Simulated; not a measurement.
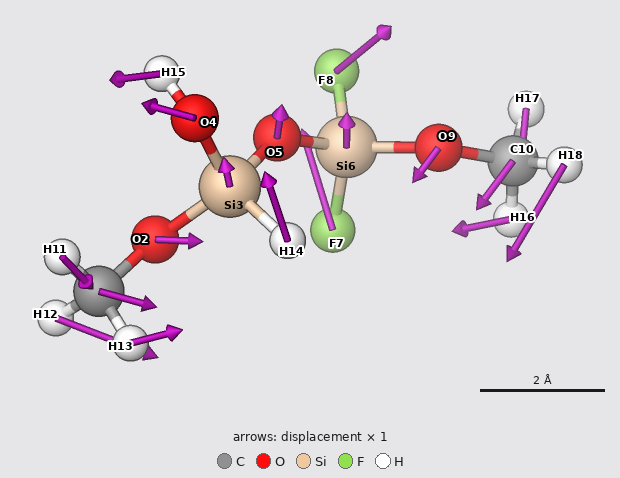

This is a relaxation of C2H8F2O4Si2. The starting structure is drawn; purple arrows show the displacements, at their true length. The two geometries are superimposed by the best rigid fit.

The picture is a ball-and-stick view, seen at a tilt.

The start comes from PBE-D4/def2-SVP.

All numbers below come from RKS PBE0-D4/def2-TZVP.

The input:
```yaml
crystal:
  periodic: [false, false, false]
  atoms:
    - {symbol: C, position_ang: [-3.180630, 1.122047, 1.421675]}
    - {symbol: O, position_ang: [-2.148774, 0.831971, 0.495164]}
    - {symbol: Si, position_ang: [-0.542678, 1.185601, 0.752737]}
    - {symbol: O, position_ang: [-0.251775, 2.812720, 0.932056]}
    - {symbol: O, position_ang: [0.220443, 0.630757, -0.625767]}
    - {symbol: Si, position_ang: [0.846632, -0.691149, -1.346193]}
    - {symbol: F, position_ang: [-0.182116, -1.944227, -1.296725]}
    - {symbol: F, position_ang: [1.078156, -0.368850, -2.916197]}
    - {symbol: O, position_ang: [2.256653, -1.098025, -0.608090]}
    - {symbol: C, position_ang: [3.022993, -2.255116, -0.920340]}
    - {symbol: H, position_ang: [-3.252067, 2.211711, 1.640053]}
    - {symbol: H, position_ang: [-4.146130, 0.790966, 0.988351]}
    - {symbol: H, position_ang: [-3.038674, 0.587263, 2.389228]}
    - {symbol: H, position_ang: [-0.005447, 0.538911, 1.983228]}
    - {symbol: H, position_ang: [-0.440196, 3.358587, 0.147699]}
    - {symbol: H, position_ang: [2.414566, -3.183533, -0.849191]}
    - {symbol: H, position_ang: [3.455691, -2.193648, -1.943240]}
    - {symbol: H, position_ang: [3.855751, -2.324685, -0.192644]}
basis:
  gaussian: {orbitals: def2-TZVP}
hamiltonian: {xc: pbe0, dispersion: d4}
relax: {f_tol: 0.005, max_steps: 150}
```

Question: What did the optimiser do to the structure, and how much energy did it gain?

Answer: The energy falls by 24.6 kJ/mol in 49 accepted moves (53 points after the start). Largest force component: 1.4 eV/Å at the start, 0.0033 eV/Å at the end. The line search rejected the trial steps at points 15, 21, 27, 35 of the run, counted from 0. H18 moves most after the best rigid fit: 1.88 Å. Largest moves by element: H 1.88 Å, F 1.74 Å, O 1.09 Å, C 1.02 Å, Si 0.67 Å. Near-neighbour distances that change, for instance: Si6–F7 1.622 → 1.581 Å, Si3–O5 1.670 → 1.632 Å, Si6–O9 1.643 → 1.606 Å, O2–Si3 1.665 → 1.628 Å. Among the angles between lasting bonds that change: Si3–O4–H15 115.3° → 118.7°. Among other motions, groups turn about Si3–O5 by about 55°, O5–Si6 by about 30°.

The PBE0-D4/def2-TZVP relaxation behind this (18 atoms in its input) needed 2.1 min on one NVIDIA H100 GPU, with 4 threads (processor not recorded). The GPU was shared with other jobs. The program was a development build.
